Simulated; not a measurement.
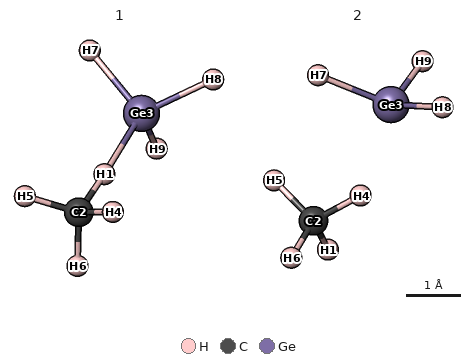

Two geometries of CH7Ge (multiplicity 2) (started from a transition state, displaced along its imaginary mode), drawn at one scale. One is the start of a relaxation, the other its converged end. The picture is a ball-and-stick view, seen from a free direction.

Computed with UKS PBE0-D4/def2-TZVP. Settings: force threshold 0.005 eV/Å; at most 200 steps.

### Which geometry has the lower energy?

Structure 2 is the relaxed one. Over 69 accepted moves (83 points after the start) the energy falls by 14.9 kcal/mol. The largest force component goes from 1.4 to 0.0037 eV/Å. The line search rejected the trial steps at points 18, 29, 31, 34, 44, 45, 48, 49 and more of the run, counted from 0. The forces were under the threshold at step 13 (counted from 0), but the run went on from there. H9 moves most after the best rigid fit: 1.78 Å. By element the largest moves are H 1.78 Å, Ge 0.69 Å, C 0.24 Å. Some distances before and after: H1–Ge3 1.829 → 3.547 Å, C2–Ge3 3.004 → 3.866 Å, H1–C2 1.175 → 1.090 Å, Ge3–H7 1.557 → 1.539 Å. Bonds break: H1–Ge3 (1.83 → 3.55 Å). Among the angles between lasting bonds that change: H7–Ge3–H8 106.2° → 111.2°, H7–Ge3–H9 106.7° → 111.1°, H1–C2–H5 112.2° → 109.5°.

A run of the PBE0-D4/def2-TZVP calculation behind this (9 atoms in its input) needed 2.2 min of wall time on 4 threads of Arm Neoverse V1. The command was `dft run in.yaml --threads 4 --pin off --events-out ev --progress --plain --max-ram 9574MiB`. The host was shared, so the time is rough. The program was a development build.
